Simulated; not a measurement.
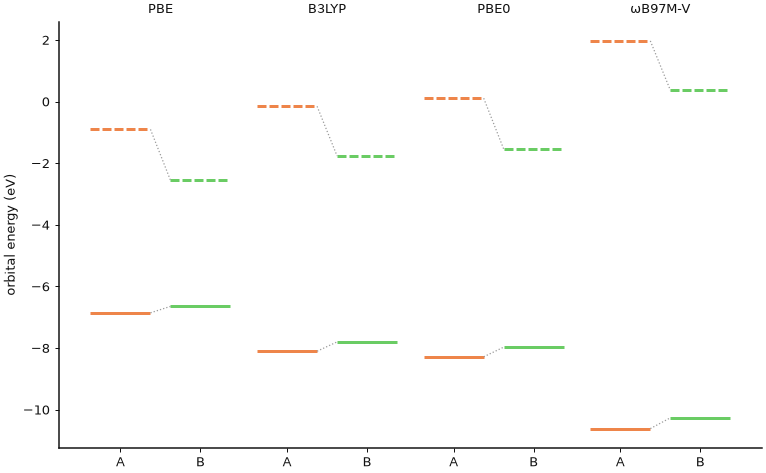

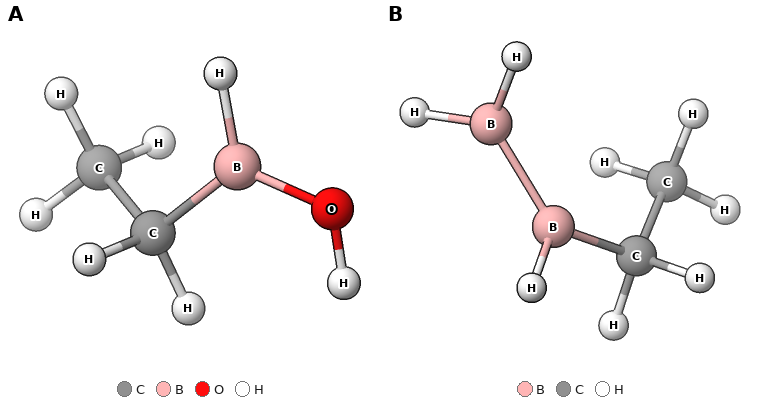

One change: A, C₂H₇BO (SMILES CCBO), becomes B, C₂H₈B₂ (SMILES BBCC). OH on B is replaced by BH₂. HOMO (solid) and LUMO (dashed) computed in def2-TZVPP at PBE0-D4/def2-TZVP geometries, both minima by their frequencies, gas phase. Empty levels above zero depend strongly on the basis.

Question: What does the change do to HOMO and LUMO?

Answer: PBE: the HOMO rises by 0.21 eV, the LUMO falls by 1.65 eV, and the separation goes from 5.95 to 4.09 eV. B3LYP: the HOMO rises by 0.30 eV, the LUMO falls by 1.61 eV, and the separation goes from 7.95 to 6.03 eV. PBE0: the HOMO rises by 0.31 eV, the LUMO falls by 1.65 eV, and the separation goes from 8.39 to 6.43 eV. ωB97M-V: the HOMO rises by 0.35 eV, the LUMO falls by 1.60 eV, and the separation goes from 12.58 to 10.63 eV.

Question: Do the functionals agree on the effect?

Answer: They agree on the direction for both levels; the HOMO shift lies between 0.21 and 0.35 eV and the LUMO shift between −1.65 and −1.60 eV, while the separations themselves differ by up to 6.6 eV between functionals.

Known limits of this run: one conformer of each flexible molecule.
